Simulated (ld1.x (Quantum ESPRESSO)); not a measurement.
# Pseudopotential generation for gadolinium: TM, LDA (PW92)

Task: generate the file, and judge it by its errors in other configurations, its logarithmic derivatives, its ghosts and its cutoff.

Program: ld1.x (Quantum ESPRESSO) 7.5. Reference atom: LDA (PW92), scalar-relativistic, spherical and spin-unpolarised. All values are calculated.

## 1. The atom and the settings

Typed settings, in words:

| Quantity | Value |
| --- | --- |
| element | gadolinium (Gd, Z = 64) |
| type | norm-conserving Troullier–Martins (Kleinman–Bylander form) |
| frozen core | [Xe] |
| valence charge | 10 |
| reference configuration | 4f7 5d1 6s1.75 6p0.25 |
| partial waves | 6p (bound): rc 3.70 bohr; 5d (bound): rc 3.45 bohr; 4f (bound): rc 1.30 bohr; 6s (bound): rc 3.45 bohr |
| local potential | the s channel |
| core correction | Bessel-smoothed model core inside 0.75 bohr |

The nodes and maxima of the atom's own shells, from an earlier all-electron run, set the scale for the radii.

All-electron outer shells of the reference configuration (LDA (PW92), scalar-relativistic, ld1.x):

```tsv
shell	level (eV)	outermost node (bohr)	outermost maximum (bohr)
5s	-50.21	0.65	1.20
5p	-27.70	0.70	1.35
4f	-9.24	–	0.56
6s	-4.47	1.60	3.33
5d	-2.96	0.79	1.97
6p	-1.56	1.92	4.55
```

## 2. The generation run

Contents of Gd.in:

```
 &input
   title='Gd', zed=64., rel=1, dft='PW', iswitch=3,
   config='[Xe] 4f7 5d1 6s1.75 6p0.25',
   nld=4, rlderiv=4.00, eminld=-3.0, emaxld=5.0, deld=0.02
 /
 &inputp
   pseudotype=2, tm=.true., lloc=0,
   nlcc=.true., new_core_ps=.true., rcore=0.75,
   file_pseudopw='Gd.UPF', file_wfcaegen='ae.wfc', file_wfcncgen='nc.wfc', file_beta='beta', file_chi='chi'
 /
4
6P  2  1   0.25   0.00  3.70  3.70  0.0
5D  3  2   1.00   0.00  3.45  3.45  0.0
4F  4  3   7.00   0.00  1.30  1.30  0.0
6S  1  0   1.75   0.00  3.45  3.45  0.0
 &test
   configts(1)='4f7 5d1 6s1.75 6p0.25'
 /
```

On the command line:

```sh
ld1.x < Gd.in > Gd.out
```

Output in Gd.out (without the banner and most projector matrices):

```text
     Program LD1 v.7.5
     --------------------------- All-electron run ----------------------------

     Gd
     scalar relativistic calculation

     atomic number is 64.00
     dft =PW   lsd =0 sic =0 latt =0  beta=0.20 tr2=1.0E-14
     Exchange-correlation= PW
                           (   1   4   0   0   0   0   0)
     mesh =1263 r(mesh) = 101.10069 a.u. xmin = -7.00 dx = 0.01250
     1 Ry =  13.60569312 eV, c = 137.03599908

     n l     nl                  e(Ry)          e(Ha)          e(eV)
     1 0     1S 1( 2.00)     -3679.1896     -1839.5948    -50057.9250
     2 0     2S 1( 2.00)      -607.5863      -303.7932     -8266.6328
     2 1     2P 1( 6.00)      -540.9186      -270.4593     -7359.5724
     3 0     3S 1( 2.00)      -134.6778       -67.3389     -1832.3849
     3 1     3P 1( 6.00)      -114.0256       -57.0128     -1551.3978
     4 0     4S 1( 2.00)       -27.1080       -13.5540      -368.8233
     4 1     4P 1( 6.00)       -20.2960       -10.1480      -276.1416
     3 2     3D 1(10.00)       -86.7041       -43.3520     -1179.6692
     5 0     5S 1( 2.00)        -3.6905        -1.8453       -50.2124
     5 1     5P 1( 6.00)        -2.0360        -1.0180       -27.7016
     4 2     4D 1(10.00)       -10.8715        -5.4358      -147.9144
     4 3     4F 1( 7.00)        -0.6792        -0.3396        -9.2411
     5 2     5D 1( 1.00)        -0.2177        -0.1089        -2.9622
     6 0     6S 1( 1.75)        -0.3288        -0.1644        -4.4733
     6 1     6P 1( 0.25)        -0.1147        -0.0573        -1.5602

     final scf error:  5.2E-15 reached in  27 iterations

     Etot =  -22527.077824 Ry,  -11263.538912 Ha, -306496.507826 eV

     Ekin =   24185.678461 Ry,   12092.839230 Ha,  329062.919110 eV
     Encl =  -54966.012007 Ry,  -27483.006003 Ha, -747850.691559 eV
     Eh   =    8735.116318 Ry,    4367.558159 Ha,  118847.312017 eV
     Exc  =    -481.860596 Ry,    -240.930298 Ha,   -6556.047394 eV

     normalization and overlap integrals

     s(1S/1S) =  1.000000  <r> =   0.0219  <r2> =    0.0007  r(max) =   0.0140
     s(2S/2S) =  1.000000  <r> =   0.0933  <r2> =    0.0103  r(max) =   0.0794
     s(2P/2P) =  1.000000  <r> =   0.0824  <r2> =    0.0083  r(max) =   0.0642
     s(3S/3S) =  1.000000  <r> =   0.2447  <r2> =    0.0684  r(max) =   0.2239
     s(3P/3P) =  1.000000  <r> =   0.2432  <r2> =    0.0685  r(max) =   0.2212
     s(4S/4S) =  1.000000  <r> =   0.5531  <r2> =    0.3454  r(max) =   0.5174
     s(4P/4P) =  1.000000  <r> =   0.5855  <r2> =    0.3900  r(max) =   0.5372
     s(3D/3D) =  1.000000  <r> =   0.2213  <r2> =    0.0575  r(max) =   0.1811
     s(5S/5S) =  1.000000  <r> =   1.3312  <r2> =    1.9946  r(max) =   1.1956
     s(5P/5P) =  1.000000  <r> =   1.5614  <r2> =    2.7732  r(max) =   1.3547
     s(4D/4D) =  1.000000  <r> =   0.6363  <r2> =    0.4698  r(max) =   0.5577
     s(4F/4F) =  1.000000  <r> =   0.8652  <r2> =    0.9873  r(max) =   0.5647
     s(5D/5D) =  1.000000  <r> =   2.7943  <r2> =    9.6260  r(max) =   1.9711
     s(6S/6S) =  1.000000  <r> =   3.9281  <r2> =   17.5451  r(max) =   3.3321
     s(6P/6P) =  1.000000  <r> =   5.5220  <r2> =   35.1244  r(max) =   4.5545

     ------------------------ End of All-electron run ------------------------

     --------------------- Generating NC pseudopotential ---------------------

      Generating local pot.: lloc=0, matching radius rcloc =   3.4500

      Computing core charge for nlcc:

       r > 0.75 : true rho core
      Core charge pseudized with two Bessel functions
      Integrated core pseudo-charge :  35.49

      Wfc   6P  rcut= 3.729  Using Troullier-Martins method

      Wfc   5D  rcut= 3.459  Using Troullier-Martins method

      Wfc   4F  rcut= 1.305  Using Troullier-Martins method

     ------------------- End of pseudopotential generation -------------------

     [... the all-electron block is printed once more ...]


     Computing logarithmic derivative in   3.99437

       Warning: n=4, l=3 expected 0 nodes, found 1
       Setting wfc to zero for this iteration
       (This warning will only be printed once per wavefunction)

     Computing logarithmic derivative in   3.99437
     Computing the partial wave expansion
       no projector for channel:   0
     R is outside the sphere for l=    1 j= 0.00
     R is outside the sphere for l=    2 j= 0.00
     R is outside the sphere for l=    3 j= 0.00

     ---------------------- Testing the pseudopotential ----------------------

     Gd
     scalar relativistic calculation

     atomic number is 64.00   valence charge is 10.00
     dft =PW   lsd =0 sic =0 latt =0  beta=0.20 tr2=1.0E-14
     mesh =1263 r(mesh) = 101.10069 xmin = -7.00 dx = 0.01250

     n l     nl             e AE (Ry)        e PS (Ry)    De AE-PS (Ry)
     4 3     4F   1( 7.00)       -0.67921       -0.67920       -0.00000
     3 2     5D   1( 1.00)       -0.21772       -0.21772        0.00000
     1 0     6S   1( 1.75)       -0.32878       -0.32878        0.00000
     2 1     6P   1( 0.25)       -0.11467       -0.11467       -0.00000

     eps = 8.6E-15  iter = 15

     Etot =  -22527.077824 Ry,  -11263.538912 Ha, -306496.507826 eV
     Etotps =  -185.567326 Ry,     -92.783663 Ha,   -2524.772088 eV

     Ekin =     206.186369 Ry,     103.093185 Ha,    2805.308464 eV
     Encl =     -98.480930 Ry,     -49.240465 Ha,   -1339.901313 eV
     Ehrt =      66.161182 Ry,      33.080591 Ha,     900.168738 eV
     Ecxc =    -138.840612 Ry,     -69.420306 Ha,   -1889.022765 eV
     (Ecc =    -114.901758 Ry,     -57.450879 Ha,   -1563.318065 eV)
     Epseu=    -220.593334 Ry,    -110.296667 Ha,   -3001.325211 eV

     ---------------------- End of pseudopotential test ----------------------
```

Run time: 2.5 s. Hardware: 1 thread of Neoverse-V2, shared host. (Generation and the later configuration tests together.)

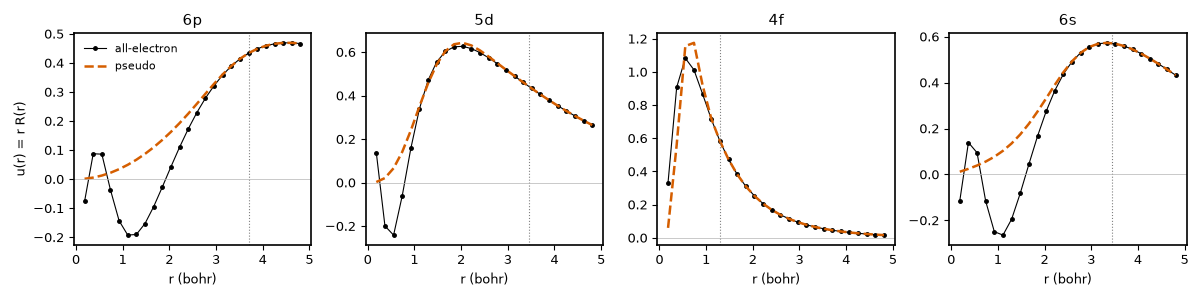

All-electron and pseudo partial waves (6p, 5d, 4f, 6s), with the matching radii dotted. The curves join 26 sampled radii, too few to resolve the innermost nodes.

[end of part 1 of 2]
